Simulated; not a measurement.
# Simulated STM of Nb(110)-(rectangular two-atom cell)-N, shortbridge site

Aim: Tersoff-Hamann images and vacuum spectra of Nb(110)-(rectangular two-atom cell)-N, shortbridge site.

Method: plane-wave DFT, LDA, built-in PAW, in the first sound run; inputs show where later runs differ.

## Step 1: Starting point

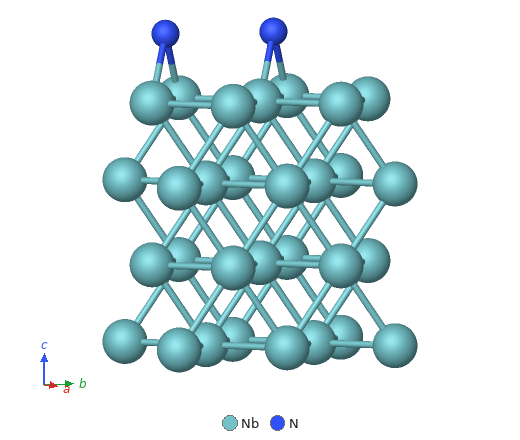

Start, viewed from the side, with the c axis up; niobium teal, nitrogen blue. 1×2×1 cells are drawn. Some periodic images of atoms are drawn too.

The cell holds 9 atoms: 8 Nb and 1 N. Its edges and angles: a = 4.667 Å, b = 3.300 Å, c = 25.924 Å, α = 90.0°, β = 90.0°, γ = 90.0°. Vacuum lies along c.

## Step 2: Relaxing the slab

The structure is relaxed first, because levels and dipoles at a surface follow the positions of the outer atoms.

Input file input.yaml:

```yaml
crystal:
  lattice:
    - [4.6669047558, 0.0, 0.0]
    - [0.0, 3.3, 0.0]
    - [0.0, 0.0, 25.924291904]
  atoms:
    - { symbol: Nb, position: [0.0, 0.0, 0.3278778079] }
    - { symbol: Nb, position: [0.5, 0.5, 0.3278778079] }
    - { symbol: Nb, position: [0.0, 0.5, 0.4178880726] }
    - { symbol: Nb, position: [0.5, 0.0, 0.4178880726] }
    - { symbol: Nb, position: [0.0, 0.0, 0.5078983374] }
    - { symbol: Nb, position: [0.5, 0.5, 0.5078983374] }
    - { symbol: Nb, position: [0.0, 0.5, 0.5979086021] }
    - { symbol: Nb, position: [0.5, 0.0, 0.5979086021] }
    - { symbol: "N", position: [0.25, 0.25, 0.6721221921] }
kpoints:
  mp_grid: { grid: [6, 8, 1] }
hamiltonian:
  xc: lda
scf:
  occupations: { method: fermi_dirac, width: 0.1 }
  convergence: { dr2_threshold: 1.0e-08 }
efield:
  axis: 3
  dipole_correction: true
  ramp_position: 0.97
  ramp_width: 0.06
relax:
  f_tol: 0.015
  max_steps: 90
  constraints: [{ sites: [0, 1, 2, 3] }]
output:
  write_potential: true
  write_density: true
  volumetric_format: npy
```

Started as:

```sh
> dft run input.yaml --threads 4 --pin off --max-ram 6144MiB --backend cpu --events-out ev --progress --plain --runs-dir out
```

Numbers of over 12 decimals in the logs are rounded to 6 here.

Log:

```text
Engine: dft, aarch64-unknown-linux-gnu
Pseudopotentials: kind: paw
Pseudopotential: Nb, paw, valence charge 13, recommended cutoff 420 eV (normal), Nb.paw
Pseudopotential: N, paw, valence charge 5, recommended cutoff 420 eV (normal), N.paw
Functional definition: SPW92
  exchange = slater_x
  correlation = pw_c
Crystal: 9 atoms, lattice volume = 399.254 Å³
Basis set: ecut = 420 eV, 7859 PW (Γ)
Bands: 66, of which v1, the nominal top of the filled ones, is band 55 counted from 1 (54 counted from 0)
Symmetry: 2 space group operations
Space group: P2 (ITA 3), of the structure as read, at distance tolerance 7.4e-5 Å
k-points: 26 of 48
Non-local potential: Nb, projectors of the file, l = 0: 3, l = 1: 2, l = 2: 2, l = 3: 1
Non-local potential: N, projectors of the file, l = 0: 2, l = 1: 2, l = 2: 1
PAW form: soft (Blöchl's): semilocal exchange-correlation on the pseudo side does not see the compensation charge
PAW frozen core: Nb, regenerated for the run's functional, and the local potential with it (the file was generated under x = pbe(κ = 0.804, μ = 0.219515), c = pbe(β = 0.066725))
PAW frozen core: N, regenerated for the run's functional, and the local potential with it (the file was generated under x = pbe(κ = 0.804, μ = 0.219515), c = pbe(β = 0.066725))
PAW one-centre angular grid: Nb, 590 points (default); XC on 64 Gauss nodes
PAW one-centre angular grid: N, 110 points (default); XC on 64 Gauss nodes
Initial density: superposition of atomic densities (neutral atoms: chi_scale 0, normalization atom), corrected by the library's trained network
Initial wavefunctions: pseudopotential atomic-orbital guess
Functional: x = slater, c = lda
SCF iter   1: F=—  HF=-35908.119164 eV  |F-HF|=—  |Δ(HF+E_count)|=         —  Δρ=1.46e-2  dr2=8.51e0  ethr=1.77e-3  p=-0.206 e·Å  D=-9.34e-2 V/Å  ΔV_dip=2.42 eV  dr2_dipole=1.92e-1  V_vac-E_F(+/−)=7.65/5.23 eV  ⟨swp⟩=8.7  Hψ=8517  notcnv=0
efield: sawtooth ramp at fractional position 0.9700 (set: `efield.ramp_position`, or a place that a band, a saddle search or an elastic batch's reference lends), width 0.0600; the density the first Hamiltonian is built on has a dipole p = -0.206 e·Å; the dipole correction subtracts the counter field D = -9.34e-2 V/Å, which shifts the + side's vacuum level by +2.42 eV against the − side's; the planar-averaged density in the ramp window peaks in size at 1.3e-5 e/Å³
preconditioner: auto → LDOS  [metal: Δε(μ)=0.005 eV  Ē_g=3.651 eV  σ=0.100 eV  W_gap=0.01  n_scr=66 (ndim 8)  ℏωp=12.5 eV  f_vac=0.541  D(μ)=11.19/eV (n_scr^D=66)  β→1.0]
SCF iter   2: F=—  HF=-35907.884193 eV  |F-HF|=—  |Δ(HF+E_count)|=   2.35e-1  Δρ=4.05e-3  dr2=7.74e-2  ethr=1.77e-3  p=-0.224 e·Å  D=-1.02e-1 V/Å  ΔV_dip=2.63 eV  dr2_dipole=1.48e-3  V_vac-E_F(+/−)=7.44/4.81 eV  ⟨swp⟩=2.4  Hψ=2215  notcnv=0
SCF iter   3: F=—  HF=-35907.882411 eV  |F-HF|=—  |Δ(HF+E_count)|=   1.78e-3  Δρ=1.43e-3  dr2=1.98e-2  ethr=7.10e-5  p=-0.227 e·Å  D=-1.03e-1 V/Å  ΔV_dip=2.66 eV  dr2_dipole=5.37e-4  V_vac-E_F(+/−)=7.49/4.82 eV  ⟨swp⟩=2.9  Hψ=3288  notcnv=0
SCF iter   4: F=—  HF=-35907.881035 eV  |F-HF|=—  |Δ(HF+E_count)|=   1.38e-3  Δρ=4.69e-4  dr2=2.28e-3  ethr=1.82e-5  p=-0.229 e·Å  D=-1.04e-1 V/Å  ΔV_dip=2.69 eV  dr2_dipole=3.09e-5  V_vac-E_F(+/−)=7.49/4.80 eV  ⟨swp⟩=2.2  Hψ=2581  notcnv=0
SCF iter   5: F=—  HF=-35907.880959 eV  |F-HF|=—  |Δ(HF+E_count)|=   7.58e-5  Δρ=9.13e-5  dr2=1.18e-4  ethr=2.10e-6  p=-0.229 e·Å  D=-1.04e-1 V/Å  ΔV_dip=2.69 eV  dr2_dipole=3.76e-6  V_vac-E_F(+/−)=7.49/4.79 eV  ⟨swp⟩=1.8  Hψ=2107  notcnv=0
SCF iter   6: F=—  HF=-35907.880963 eV  |F-HF|=—  |Δ(HF+E_count)|=   4.71e-6  Δρ=2.33e-5  dr2=6.19e-6  ethr=1.08e-7  p=-0.230 e·Å  D=-1.04e-1 V/Å  ΔV_dip=2.70 eV  dr2_dipole=6.61e-7  V_vac-E_F(+/−)=7.49/4.79 eV  ⟨swp⟩=2.1  Hψ=2434  notcnv=0
SCF iter   7: F=—  HF=-35907.881172 eV  |F-HF|=—  |Δ(HF+E_count)|=   2.08e-4  Δρ=7.95e-6  dr2=4.49e-7  ethr=5.68e-9  p=-0.230 e·Å  D=-1.04e-1 V/Å  ΔV_dip=2.70 eV  dr2_dipole=9.26e-9  V_vac-E_F(+/−)=7.49/4.79 eV  ⟨swp⟩=2.9  Hψ=3173  notcnv=0
SCF iter   8: F=—  HF=-35907.881172 eV  |F-HF|=—  |Δ(HF+E_count)|=   3.93e-7  Δρ=2.06e-6  dr2=1.78e-8  ethr=4.12e-10  p=-0.230 e·Å  D=-1.04e-1 V/Å  ΔV_dip=2.70 eV  dr2_dipole=1.17e-9  V_vac-E_F(+/−)=7.49/4.79 eV  ⟨swp⟩=2.7  Hψ=2998  notcnv=0
SCF iter   9: F=-35907.881172 eV  HF=-35907.881172 eV  |F-HF|=5.25e-9  |Δ(HF+E_count)|=   4.35e-8  Δρ=6.58e-7  dr2=1.59e-9  ethr=9.17e-12  p=-0.230 e·Å  D=-1.04e-1 V/Å  ΔV_dip=2.70 eV  dr2_dipole=4.80e-11  V_vac-E_F(+/−)=7.49/4.79 eV  ⟨swp⟩=10.3  Hψ=12693  notcnv=0
SCF 1 converged in 9 iterations: F = -35907.881172 eV  dr2 = 1.59e-9
  greatest PAW one-centre occupation: 0.997 electrons in one spin orbital (limit 2), on the Nb atom at site 3 (counted from 0), in its partial waves of l = 0
relax step   1: F+E_penalty+E_count = -35907.88117209 eV  Δ(F+E_penalty+E_count) = +0.000e0 eV  max|allowed force component| = 5.838e0 eV/Å  Δτ_max = 0.0000 Å  (9 SCF iters, accepted)
Initial density: handed on by an earlier stage of this run
Initial wavefunctions: those handed on with the density
iter 1 solved again at ethr=2.25e-3 eV; its pass at ethr=3.10e-3 eV (dr2=2.45e0 eV) is discarded
SCF iter   1: F=—  HF=-35909.679916 eV  |F-HF|=—  |Δ(HF+E_count)|=         —  Δρ=1.70e-2  dr2=2.52e0  ethr=2.25e-3  p=-0.230 e·Å  D=-1.04e-1 V/Å  ΔV_dip=2.70 eV  dr2_dipole=2.54e-1  V_vac-E_F(+/−)=7.49/4.79 eV  ⟨swp⟩=1.1  Hψ=5479  notcnv=0
efield: sawtooth ramp at fractional position 0.9700 (set: `efield.ramp_position`, or a place that a band, a saddle search or an elastic batch's reference lends), width 0.0600; the density the first Hamiltonian is built on has a dipole p = -0.230 e·Å; the dipole correction subtracts the counter field D = -1.04e-1 V/Å, which shifts the + side's vacuum level by +2.70 eV against the − side's; the planar-averaged density in the ramp window peaks in size at 1.3e-6 e/Å³
preconditioner: auto → LDOS  [metal: Δε(μ)=0.032 eV  Ē_g=3.794 eV  σ=0.100 eV  W_gap=0.08  n_scr=66 (ndim 8)  ℏωp=12.5 eV  f_vac=0.547  D(μ)=10.61/eV (n_scr^D=66)  β→1.0]
SCF iter   2: F=—  HF=-35909.511590 eV  |F-HF|=—  |Δ(HF+E_count)|=   1.68e-1  Δρ=7.29e-3  dr2=3.09e-1  ethr=2.25e-3  p=-0.185 e·Å  D=-8.39e-2 V/Å  ΔV_dip=2.18 eV  dr2_dipole=1.84e-2  V_vac-E_F(+/−)=6.97/4.79 eV  ⟨swp⟩=2.8  Hψ=2626  notcnv=0
SCF iter   3: F=—  HF=-35909.487605 eV  |F-HF|=—  |Δ(HF+E_count)|=   2.40e-2  Δρ=1.74e-3  dr2=2.44e-2  ethr=2.83e-4  p=-0.193 e·Å  D=-8.75e-2 V/Å  ΔV_dip=2.27 eV  dr2_dipole=8.69e-4  V_vac-E_F(+/−)=7.07/4.80 eV  ⟨swp⟩=3.0  Hψ=2981  notcnv=0
[...]
SCF iter   8: F=-35910.508659 eV  HF=-35910.508659 eV  |F-HF|=6.83e-8  |Δ(HF+E_count)|=   7.29e-7  Δρ=1.74e-6  dr2=9.58e-9  ethr=9.17e-12  p=-0.126 e·Å  D=-5.69e-2 V/Å  ΔV_dip=1.48 eV  dr2_dipole=1.43e-10  V_vac-E_F(+/−)=6.28/4.80 eV  ⟨swp⟩=8.8  Hψ=13936  notcnv=0
SCF 3 converged in 8 iterations: F = -35910.508659 eV  dr2 = 9.58e-9
  greatest PAW one-centre occupation: 0.997 electrons in one spin orbital (limit 2), on the Nb atom at site 7 (counted from 0), in its partial waves of l = 0
relax step   3: F+E_penalty+E_count = -35910.50865857 eV  Δ(F+E_penalty+E_count) = -1.024e0 eV  max|allowed force component| = 1.868e0 eV/Å  Δτ_max = 0.1950 Å  (8 SCF iters, accepted)
[...]
relax step   4: F+E_penalty+E_count = -35910.79585263 eV  Δ(F+E_penalty+E_count) = -2.872e-1 eV  max|allowed force component| = 5.567e-1 eV/Å  Δτ_max = 0.1947 Å  (9 SCF iters, accepted)
[...]
relax step   5: F+E_penalty+E_count = -35910.92641384 eV  Δ(F+E_penalty+E_count) = -1.306e-1 eV  max|allowed force component| = 2.417e-1 eV/Å  Δτ_max = 0.1948 Å  (9 SCF iters, accepted)
[...]
relax step   6: F+E_penalty+E_count = -35910.94565504 eV  Δ(F+E_penalty+E_count) = -1.924e-2 eV  max|allowed force component| = 1.062e-1 eV/Å  Δτ_max = 0.0985 Å  (9 SCF iters, accepted)
SCF iter   1: F=—  HF=-35910.948863 eV  |F-HF|=—  |Δ(HF+E_count)|=         —  Δρ=1.39e-3  dr2=4.14e-2  ethr=2.67e-4  p=-0.085 e·Å  D=-3.84e-2 V/Å  ΔV_dip=1.00 eV  dr2_dipole=5.06e-3  V_vac-E_F(+/−)=5.82/4.82 eV  ⟨swp⟩=2.1  Hψ=2802  notcnv=0
efield: sawtooth ramp at fractional position 0.9700 (set: `efield.ramp_position`, or a place that a band, a saddle search or an elastic batch's reference lends), width 0.0600; the density the first Hamiltonian is built on has a dipole p = -0.085 e·Å; the dipole correction subtracts the counter field D = -3.84e-2 V/Å, which shifts the + side's vacuum level by +1.00 eV against the − side's; the planar-averaged density in the ramp window peaks in size at 8.9e-7 e/Å³
preconditioner: auto → LDOS  [metal: Δε(μ)=0.012 eV  Ē_g=4.070 eV  σ=0.100 eV  W_gap=0.03  n_scr=66 (ndim 8)  ℏωp=12.5 eV  f_vac=0.566  D(μ)=9.95/eV (n_scr^D=56)  β→1.0]
SCF iter   2: F=—  HF=-35910.947175 eV  |F-HF|=—  |Δ(HF+E_count)|=   1.69e-3  Δρ=4.00e-4  dr2=2.36e-3  ethr=3.80e-5  p=-0.085 e·Å  D=-3.86e-2 V/Å  ΔV_dip=1.00 eV  dr2_dipole=6.26e-4  V_vac-E_F(+/−)=5.83/4.83 eV  ⟨swp⟩=1.3  Hψ=1996  notcnv=0
SCF iter   3: F=—  HF=-35910.947053 eV  |F-HF|=—  |Δ(HF+E_count)|=   1.22e-4  Δρ=2.78e-4  dr2=5.73e-4  ethr=2.16e-6  p=-0.085 e·Å  D=-3.84e-2 V/Å  ΔV_dip=1.00 eV  dr2_dipole=2.51e-6  V_vac-E_F(+/−)=5.82/4.83 eV  ⟨swp⟩=3.0  Hψ=3219  notcnv=0
SCF iter   4: F=—  HF=-35910.946927 eV  |F-HF|=—  |Δ(HF+E_count)|=   1.26e-4  Δρ=4.48e-5  dr2=1.66e-5  ethr=5.26e-7  p=-0.085 e·Å  D=-3.86e-2 V/Å  ΔV_dip=1.00 eV  dr2_dipole=4.84e-7  V_vac-E_F(+/−)=5.83/4.83 eV  ⟨swp⟩=2.4  Hψ=3029  notcnv=0
SCF iter   5: F=—  HF=-35910.946924 eV  |F-HF|=—  |Δ(HF+E_count)|=   2.39e-6  Δρ=1.09e-5  dr2=7.77e-7  ethr=1.53e-8  p=-0.085 e·Å  D=-3.85e-2 V/Å  ΔV_dip=1.00 eV  dr2_dipole=1.56e-7  V_vac-E_F(+/−)=5.82/4.83 eV  ⟨swp⟩=3.0  Hψ=3603  notcnv=0
SCF iter   6: F=—  HF=-35910.947129 eV  |F-HF|=—  |Δ(HF+E_count)|=   2.04e-4  Δρ=2.93e-6  dr2=4.16e-8  ethr=7.13e-10  p=-0.085 e·Å  D=-3.85e-2 V/Å  ΔV_dip=1.00 eV  dr2_dipole=2.42e-9  V_vac-E_F(+/−)=5.82/4.82 eV  ⟨swp⟩=2.0  Hψ=2493  notcnv=0
SCF iter   7: F=-35910.947129 eV  HF=-35910.947129 eV  |F-HF|=1.02e-8  |Δ(HF+E_count)|=   1.02e-7  Δρ=9.71e-7  dr2=6.22e-9  ethr=9.17e-12  p=-0.085 e·Å  D=-3.85e-2 V/Å  ΔV_dip=1.00 eV  dr2_dipole=3.06e-10  V_vac-E_F(+/−)=5.82/4.82 eV  ⟨swp⟩=10.0  Hψ=12748  notcnv=0
SCF 7 converged in 7 iterations: F = -35910.947129 eV  dr2 = 6.22e-9
relax step   7: F+E_penalty+E_count = -35910.94712870 eV  Δ(F+E_penalty+E_count) = -1.474e-3 eV  max|allowed force component| = 4.562e-3 eV/Å  Δτ_max = 0.0159 Å  (7 SCF iters, accepted)
NSCF: frozen V_eff on 26 k-points
the band table was solved once a step of the walk had ended and its energy, with any forces and stress, was formed, with the checks that follow a solve (8160 applications of the Hamiltonian). They found nothing against the state; the energy, forces and stress were not computed again (output.eigenvalues in the input reference)
WARN: The output density's exchange-correlation potential varies sharply where the density is thin. Do not read a vacuum level from v_tot or v_xc, or from such a field of the output density. On a cell that repeats whose density bears no net charge and no dipole along the vacuum's axis use v_es (v_loc + v_h of the components); under efield.dipole_correction with no amplitude use v_es + v_field, which holds any externa [...]
SCF converged after 7 iterations
Free energy (F): -35910.947129 eV
Harris-Foulkes:  -35910.947129 eV  (|F-HF|=1.02e-8)
Internal energy: -35910.617348 eV  (E = F + TS)
E sigma→0 (E₀):  -35910.782238 eV
Entropy (-TS):   -0.329781 eV (-36.642 meV/atom)
Fermi energy:    3.254113 eV
Dipole field:    D = -0.038500 V/Å  (p = -0.084948 e·Å, saw-weighted, corrected)
Work function:   Φ+ = 5.8231 eV   Φ− = 4.8250 eV
Levels:          The Fermi level and band energies are counted from a zero that moves with the ramp; work functions are not
--- Per-component energies (eV) ---
  E_band       = -2082.332497
  E_kinetic    = 3290.617580
  E_local      = -128891.231797  (includes V_loc(G=0)·N_el)
  E_nonlocal   = 1047.035035
  E_hartree    = 62577.859618
  E_xc         = -1450.596163
  E_vxc        = -1771.411818  (∫ρ·V_xc dr)
  E_paw        = -23839.920159  (= ΣΔE_a)
  E_vpaw       = -909.648938  (= ΣTr[D̂ρ^β])
  E_aug_tail   = 0.000134  (compensation charges beyond the density's cutoff)
  E_efield     = 0.001635  (sawtooth field / dipole correction)
  E_vefield    = -3.397952  (∫n·V_field dr)
  E_ewald      = 51352.131169
  E_core_change = 3.485599  (= ΣΔE_core)
  E_smearing   = -0.329781  (= −TS)
  E_closure    = 0.000000  (closes the sum)
  Σ components = -35910.947129   (vs F -35910.947129, Δ=0.00e0)
--- Forces (eV/Å), atoms counted from 1 ---
  atom   1  Nb     0.00463246    -0.04668587     0.72943840
  atom   2  Nb    -0.00463246     0.04668587     0.72943840
  atom   3  Nb    -0.08732983     0.10854553    -0.73244209
  atom   4  Nb     0.08732983    -0.10854553    -0.73244209
  atom   5  Nb    -0.00456210     0.00156098     0.00007783
  atom   6  Nb     0.00456210    -0.00156098     0.00007783
  atom   7  Nb     0.00322922     0.00366927     0.00397566
  atom   8  Nb    -0.00322922    -0.00366927     0.00397566
  atom   9  N      0.00000000     0.00000000    -0.00230306
  max |Σ_I F_I| component: 2.03e-4 eV/Å
--- Band table (eV; the first three rows and the last of 26) ---
  k-point 0: bands = [... 51 lower, 3.1384, 3.2612, 3.4549, 3.5510, 3.8024, 4.2114, 4.7018, 4.9893, ... 7 higher]
  k-point 1: bands = [... 51 lower, 3.0395, 3.1117, 3.2026, 3.5663, 3.9058, 3.9956, 4.4559, 4.5510, ... 7 higher]
  k-point 2: bands = [... 51 lower, 2.5380, 2.7369, 3.0181, 3.2521, 3.3206, 3.7036, 4.1653, 4.4532, ... 7 higher]
  k-point 25: bands = [... 51 lower, 3.1425, 3.6317, 3.6850, 3.9481, 4.3961, 5.0591, 5.0986, 5.7993, ... 7 higher]
--- Relaxed structure (7 steps of the walk, 7 accepted, 0 SCFs on fresh bases) ---
  F+E_penalty+E_count = -35910.94712870 eV   max|allowed force component| = 4.562e-3 eV/Å
  atoms:
    - { symbol: Nb, position: [0.0, 0.0, 0.3278778079] }
    - { symbol: Nb, position: [0.5, 0.500000, 0.3278778079] }
    - { symbol: Nb, position: [0.0, 0.500000, 0.4178880726] }
    - { symbol: Nb, position: [0.5, 0.0, 0.4178880726] }
    - { symbol: Nb, position: [-0.000609883, 0.0071439, 0.504418] }
    - { symbol: Nb, position: [0.500610, 0.492856, 0.504418] }
    - { symbol: Nb, position: [-0.0023376, 0.504415, 0.592076] }
    - { symbol: Nb, position: [0.502338, -0.00441516, 0.592076] }
    - { symbol: N, position: [0.25, 0.250000, 0.638707] }
```

Elapsed: 91 s, on 4 threads of Arm Neoverse V2, shared host; peak memory 1.1 GiB; 5.9 min of CPU time.

This run has no spin polarisation although its electron count is odd.

The steps of the relaxation:

```tsv
step	energy less that of the first step (eV)	largest force component (eV/Å)
1	0.0000	5.8383
2	-1.6035	5.4013
3	-2.6275	1.8681
4	-2.9147	0.5567
5	-3.0452	0.2417
6	-3.0645	0.1062
7	-3.0660	0.0046
```

Forces are held to the 2 operations that the run works with; a distortion that breaks them can't arise in this run.

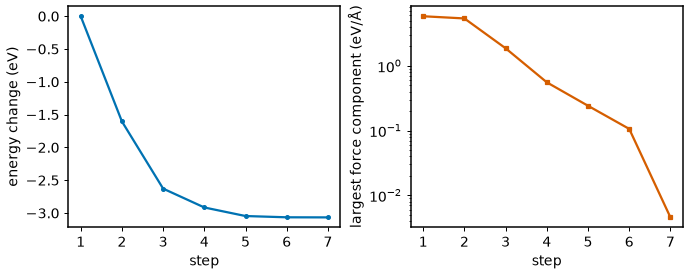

Energy and largest force along the relaxation.

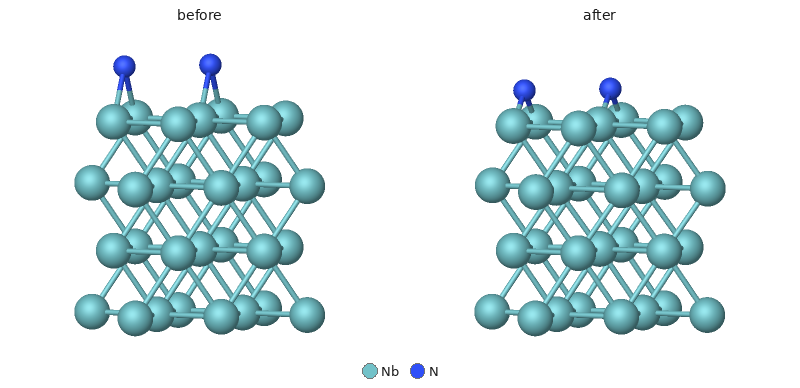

The structure before and after the relaxation, drawn at the same scale.

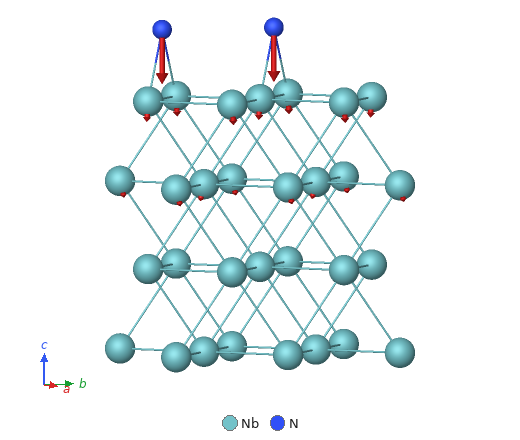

Displacements in the relaxation, exaggerated; the longest in the cell stands for 0.87 Å. 1×2×1 cells are drawn. Some periodic images of atoms are drawn too.

The atoms that moved most (Å):

```tsv
atom	dx	dy	dz	length
N9	0.000	0.000	-0.866	0.866
Nb7	-0.011	0.015	-0.151	0.152
Nb8	0.011	-0.015	-0.151	0.152
Nb5	-0.003	0.024	-0.090	0.093
Nb6	0.003	-0.024	-0.090	0.093
```

The relaxed structure:

```
Nb N
1.0
     4.66690    0.00000    0.00000
     0.00000    3.30000    0.00000
     0.00000    0.00000   25.92429
Nb N
8 1
Direct
  0.00000 0.00000 0.32788
  0.50000 0.50000 0.32788
  0.00000 0.50000 0.41789
  0.50000 0.00000 0.41789
  0.99939 0.00714 0.50442
  0.50061 0.49286 0.50442
  0.99766 0.50442 0.59208
  0.50234 0.99558 0.59208
  0.25000 0.25000 0.63871
```

Numbers from this step:

* energy at zero smearing: -35910.7822 eV
* work function, upper face: 5.823 eV
* work function, lower face: 4.825 eV
* dipole along the normal: -0.08495 e·Å
* step between the vacuum levels: 0.9981 eV

The relaxation took 7 steps and lowered the energy by 3.1 eV; the largest force on the free atoms ends at 0.0046 eV/Å.

The work function of the upper face is 5.82 eV.

[end of part 1 of 3]

[Logs are printed without paths, hosts, clocks, repeated set-up lines and the standing remarks that a program may print on its own settings, such as how far it seeks lower states.]

[Hosts, paths, dates, database ids (printed as entryN), source tags and the programs' standing remarks are cut or masked in the printed files.]
